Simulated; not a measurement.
# Cs on Ta(110): the work function

The potential energy of an electron, averaged over planes parallel to the surface, for a clean slab of Ta(110) and one with Cs on its upper face (PBE). Zero is each slab's Fermi level.

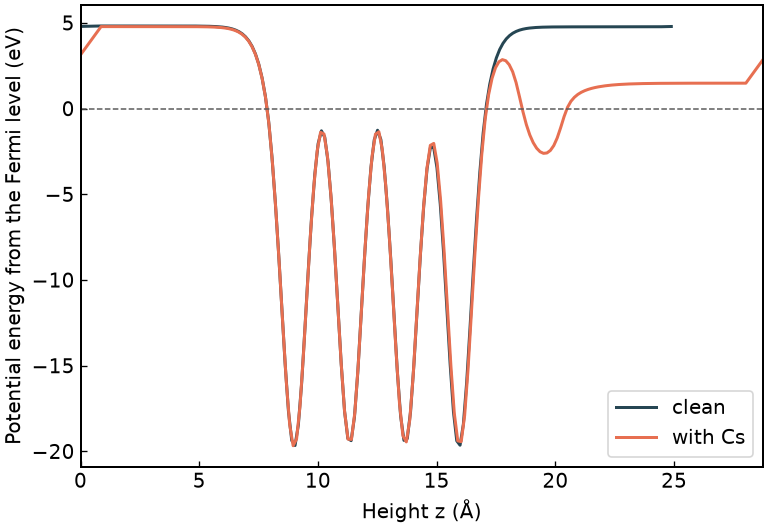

There is one Cs atom to 31.0 Å² of surface. Cs lowers the work function of the covered face from 4.77 to 1.48 eV; the bare lower face of the same slab stays at 4.78 eV. A drop means that the layer carries a dipole with its positive end outwards, of 0.56 e Å for each adsorbate. The slopes at the cell's edges are the counter-step of the dipole correction.

Values given without a source come from calculations.

Measured cost of the runs behind these results (PBE, cutoff 420 eV), all on 4 threads of Arm Neoverse V1, shared host:

| run | formula | atoms | k-mesh | wall time |
| --- | --- | --- | --- | --- |
| relaxation of atoms | Ta | 4 | 12×12×1 | 20 s |
| relaxation of atoms and DOS | CsTa16 | 17 | 6×6×1 | 13 min |
